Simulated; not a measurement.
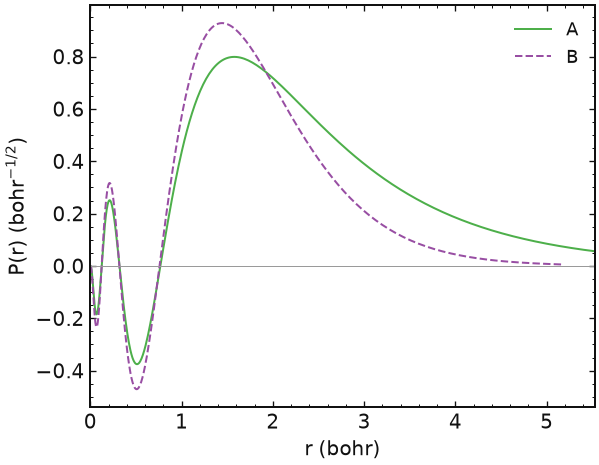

Two charge states of hassium were computed: Hs in [Rn] 5f14 6d5 7s2 7p1 (high spin); Hs⁶⁺ in [Rn] 5f13 6d3 (high spin). Theory: scalar-relativistic Kohn-Sham, BLYP, spin-polarised, spherical densities, finite nucleus (computed with the in-house radial solver).

The plot shows P(r) = r R(r) of the 6d up orbital in both runs (large components where relativistic).

**Assign A and B.**

A is Hs in [Rn] 5f14 6d5 7s2 7p1 (high spin) (⟨r⟩ = 1.97 bohr, eigenvalue −8.61 eV); B is Hs⁶⁺ in [Rn] 5f13 6d3 (high spin) (⟨r⟩ = 1.61 bohr, eigenvalue −72.9 eV). Fewer electrons screen less, so the orbital shrinks.

Time and hardware: of two timed runs behind this, the shorter needed 0.94 s of wall time and the longer 1.1 s, on one thread (processor not recorded).
